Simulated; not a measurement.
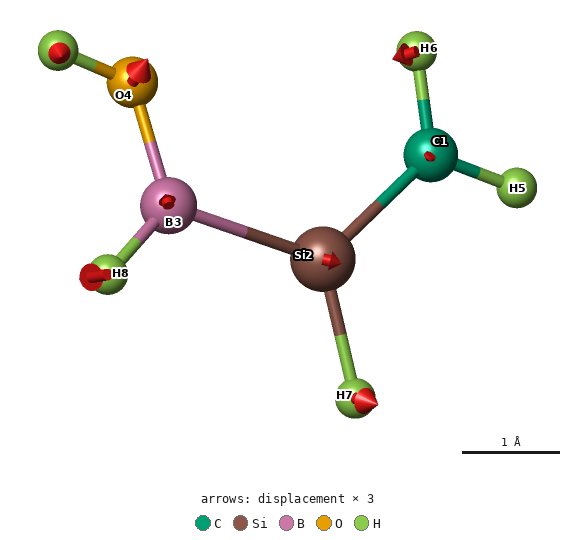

This is a relaxation of CH5BOSi. The starting structure is drawn; red arrows show the displacements, magnified 3 times. The two geometries are superimposed by the best rigid fit.

A ball-and-stick model, seen at a tilt.

Theory: RKS PBE0-D4/def2-TZVP. (force threshold 0.005 eV/Å; at most 200 steps)

> Which element moves most?

Hydrogen: up to 0.19 Å, against 0.13 Å for oxygen.

> What happened in the run?

An H atom moves most after the best rigid fit: 0.19 Å. Largest moves by element: H 0.19 Å, O 0.13 Å, Si 0.07 Å, B 0.05 Å, C 0.03 Å. Near-neighbour distances that change, for instance: B–Si 1.946 → 2.008 Å, C–Si 1.759 → 1.713 Å, B–O 1.336 → 1.350 Å, B–H 1.191 → 1.204 Å. Bond angles that change, for instance: B–O–H 119.2° → 113.7°, C–Si–H 115.8° → 118.6°, C–Si–B 125.7° → 123.1°. After 10 accepted moves (11 points after the start) the energy has fallen by 2.27 kcal/mol. Largest force component: 1.8 eV/Å at the start, 0.004 eV/Å at the end. The line search rejected the trial step at point 2 of the run, counted from 0.

The PBE0-D4/def2-TZVP relaxation behind this (9 atoms in its input) took 47 s of wall time on 2 threads of Arm Neoverse V1. Command: `dft run in.yaml --threads 2 --pin off --events-out ev --progress --plain --max-ram 4352MiB`. The host was shared with other jobs. The program was a development build.
